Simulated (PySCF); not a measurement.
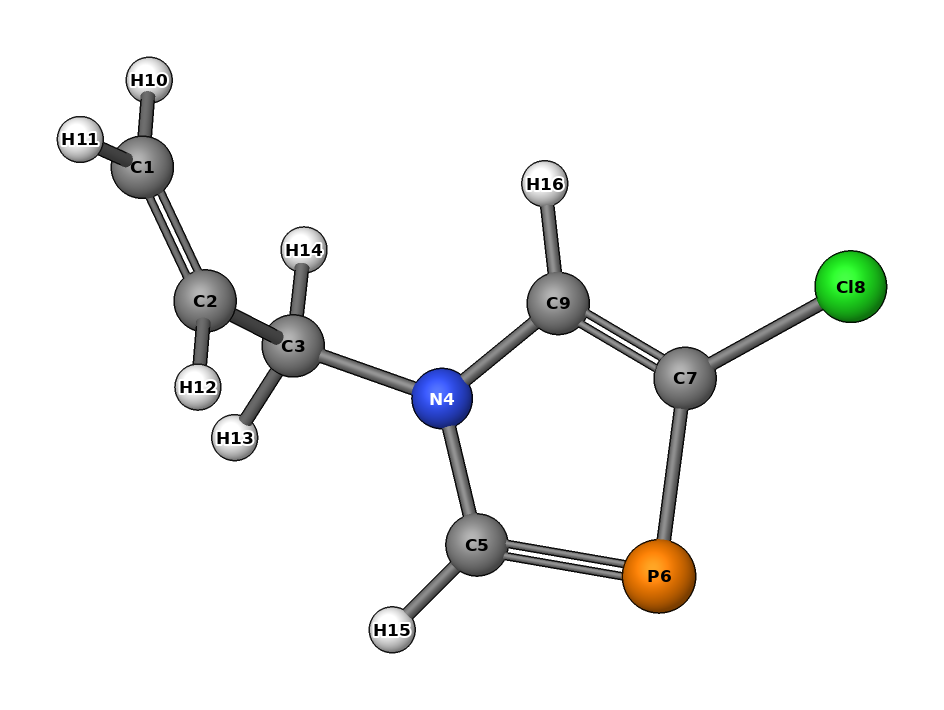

The questions are on isotropic NMR shieldings of the C atoms. The computed structure is the end point of a GFN2-xTB optimisation. No frequency run is at hand to confirm it as a minimum. Method: GIAO PBE0/pcSseg-1 NMR shielding, non-relativistic, gas phase (PySCF 2.14.0).

Give the isotropic NMR shieldings of the C atoms atom by atom.

| atom | σ (ppm) |
| --- | --- |
| C1 | 62.4 |
| C2 | 41.8 |
| C3 | 125.9 |
| C5 | 30.1 |
| C7 | 33.0 |
| C9 | 53.3 |

The geometry is semi-empirical. Around P such bond lengths and angles can be off by a tenth of an ångström or more and by several degrees, and values that hang on the shape move with them.

The PBE0/pcSseg-1 NMR shielding run behind this (16 atoms in its input) took 1.9 min (wall time) on one thread (processor not recorded).
